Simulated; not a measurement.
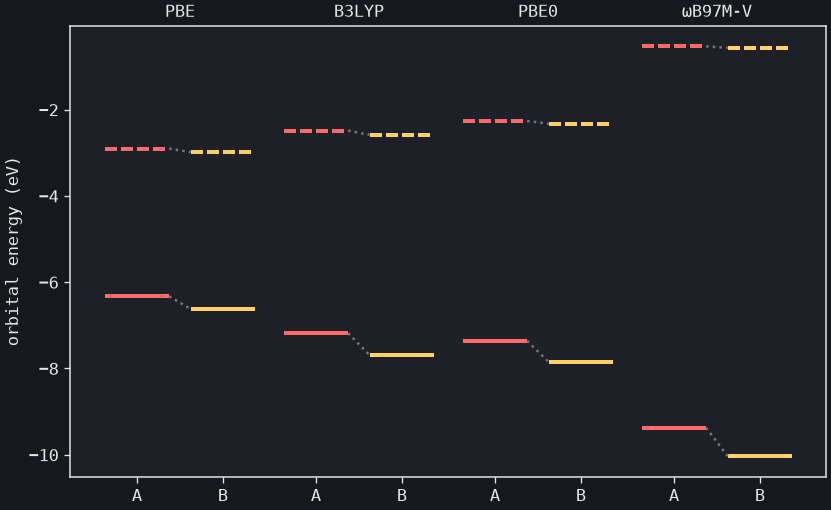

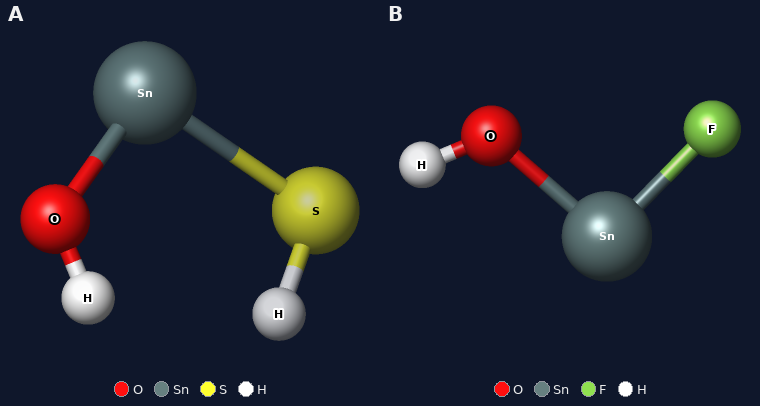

One change: A, SnH₂SO (SMILES [OH][Sn][SH]), becomes B, SnHOF (SMILES [OH][Sn][F]). SH on Sn is replaced by F. HOMO (solid) and LUMO (dashed) computed in def2-TZVPP at PBE0-D4/def2-TZVP geometries, both minima by their frequencies, gas phase.

> What does the change do to HOMO and LUMO?

PBE: the HOMO falls by 0.29 eV, the LUMO falls by 0.08 eV, and the separation goes from 3.42 to 3.64 eV. B3LYP: the HOMO falls by 0.51 eV, the LUMO falls by 0.10 eV, and the separation goes from 4.70 to 5.11 eV. PBE0: the HOMO falls by 0.49 eV, the LUMO falls by 0.06 eV, and the separation goes from 5.10 to 5.52 eV. ωB97M-V: the HOMO falls by 0.66 eV, the LUMO falls by 0.04 eV, and the separation goes from 8.85 to 9.47 eV.

> Do the functionals agree on the effect?

They agree on the direction for both levels; the HOMO shift lies between −0.66 and −0.29 eV and the LUMO shift between −0.10 and −0.04 eV, while the separations themselves differ by up to 5.8 eV between functionals.

Caveats: core potentials past krypton; spin-orbit coupling is left out, and with Sn it can shift these values.
